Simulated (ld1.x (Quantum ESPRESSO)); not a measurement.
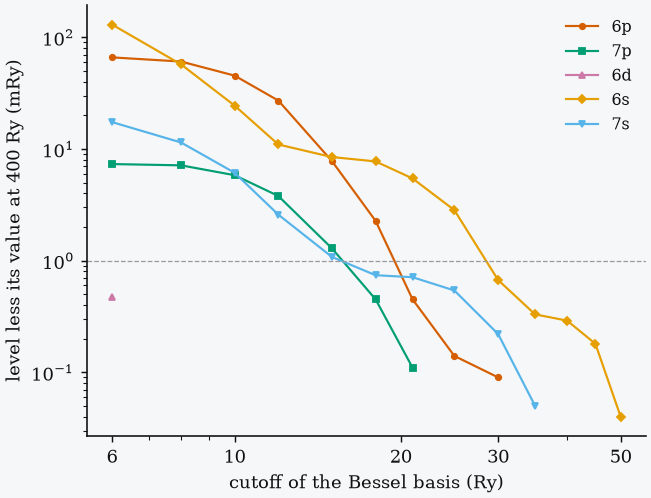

The pseudo-atom Hamiltonian at the reference potential is diagonalised in spherical Bessel functions (20 bohr box) up to the cutoff. Curves: distance of each valence level from its value at 400 Ry.

Fr, norm-conserving RRKJ (Kleinman–Bylander form), made with ld1.x (Quantum ESPRESSO) 7.5 (PBE, scalar-relativistic). Core [Xe] 4f14 5d10, reference 6s2 6p6 6d0 7s0 7p0 (charge +1). Waves: 6p (bound): rc 2.55 bohr; 6d (bound, empty): rc 4.20 bohr; 6s (bound): rc 2.35 bohr. Local part: the s channel. Core correction: none.

What cutoffs are needed for 10 mRy and 1 mRy in the sum of levels?

25 Ry and 35 Ry, on the ladder of cutoffs that was run.

At which cutoff does each level come within 1 mRy for good?

6p: 21 Ry; 7p: 18 Ry; 6d: 6 Ry or less; 6s: 30 Ry; 7s: 18 Ry.

Which occupied shell is the hardest?

6s: its level needs 30 Ry to come within 1 mRy, against 21 Ry for 6p.

The calculation behind this took 3.7 s (wall time) on one thread (processor not recorded).
